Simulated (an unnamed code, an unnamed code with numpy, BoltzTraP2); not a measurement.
## KScSe2 (invented, chalcopyrite type): Seebeck coefficient, 300 K against p-type doping, fitted and tested on a withheld row

System: KScSe2 (invented, chalcopyrite type), 2 K, 2 Sc and 4 Se in the cell, space group I-42d. Cell as run: a = 7.039, b = 7.039, c = 7.039 Å, angles 116.8, 116.8, 95.7°, 8 atoms. From the study “KScSe2 (invented, chalcopyrite type): band edges, effective masses and transport”.

Method: DFT PBEsol, scalar-relativistic, plane waves, PAW (unnamed code). Settings shared by all rows: cutoff 420 eV. Semilocal functionals usually give gaps that are too small, and light masses that are too light along with them. Spin–orbit coupling is left out, which can shift and split bands of the heavier elements. The structure was built on a prototype and is not known to exist; its stability against other structures was not tested.

Boltzmann transport in rigid bands with a constant relaxation time, without phonon drag. Mean of the diagonal.

The table, with one value held back:

```csv
p-type doping (cm⁻³),"Seebeck coefficient, 300 K (μV/K)"
1.000e17,862.5
1.000e18,664.1
3.000e18,569.4
1.000e19,465.8
3.000e19,?
1.000e20,269.6
3.000e20,180.2
1.000e21,95.8
```

What Seebeck coefficient, 300 K should the row at p-type doping = 3.000e19 cm⁻³ hold? Fit a suitable law to the other rows.

**Law.** For a non-degenerate semiconductor the Seebeck coefficient moves by (k/e) ln 10 = 198 μV/K for each decade of carriers, a straight line in log10 n. Only rows with |S| over 200 μV/K (a picked bound, near the onset of degeneracy) and past any maximum of |S| are used. In symbols, S = c0 + c1 log10 n, with Seebeck coefficient, 300 K in μV/K.

**Fit.** Least squares on 5 rows: the means are 18.4954 for log10 n and 566.28 for the value; the sums about the means are Sxx = 5.00042 and Sxy = -988.572. So c1 = Sxy/Sxx = -197.698 and c0 = 566.28 − c1 × 18.4954 = 4222.78.

```csv
p-type doping (cm⁻³),log10 n,computed,fit,computed − fit
1.000e17,17,862.5,861.91,0.59
1.000e18,18,664.1,664.22,-0.12
3.000e18,18.477,569.4,569.91,-0.51
1.000e19,19,465.8,466.52,-0.72
1.000e20,20,269.6,268.82,0.78
```

The slope is -198 μV/K a decade, 100 % of the non-degenerate 198.

**Prediction.** At p-type doping = 3.000e19 cm⁻³, log10 n = 19.477, so the law predicts 372.22 μV/K. The computed value is 371.6 μV/K, 0.62 below the prediction (0.2 % of it). The row lies between fitted rows, so this is an interpolation. The miss is about equal to the rms residual of the fit, 0.59.

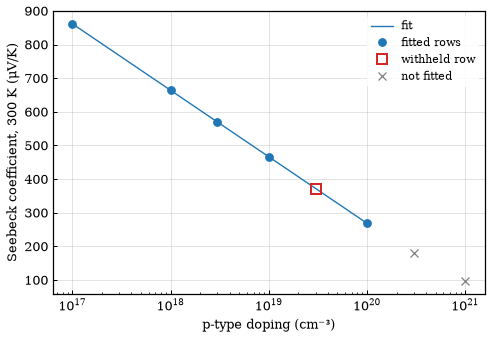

The rows, the fitted law and the withheld row.

Measured cost of this study's runs, whether or not they are used above (unnamed code, PBEsol, KScSe2, 8 atoms, cutoff 420 eV), all on 4 threads of AMD EPYC 9R45 (Zen 5), shared host:

| run | k-mesh | dense mesh | runs | wall time |
| --- | --- | --- | --- | --- |
| SCF | 4×4×4 | – | 1 | 1.8 s |
| cell relaxation | 4×4×4 | – | 1 | 22 s |
| cell relaxation | 6×6×6 | – | 2 | 12 to 14 s each |
| SCF, dense-mesh levels and bands, from a saved state | 6×6×6 | 10×10×10 | 1 | 18 s |
| SCF and states at listed k-points, from a saved state | 6×6×6 | – | 3 | 4.5 to 18 s each |

[Launcher and loader lines and one remark on files are left out of these logs.]

[Logs are printed without paths, hosts, clocks, repeated set-up lines and the standing remarks that a program may print on its own settings, such as how far it seeks lower states.]

[Hosts, paths, dates, database ids (printed as entryN), source tags and the programs' standing remarks are cut or masked in the printed files.]
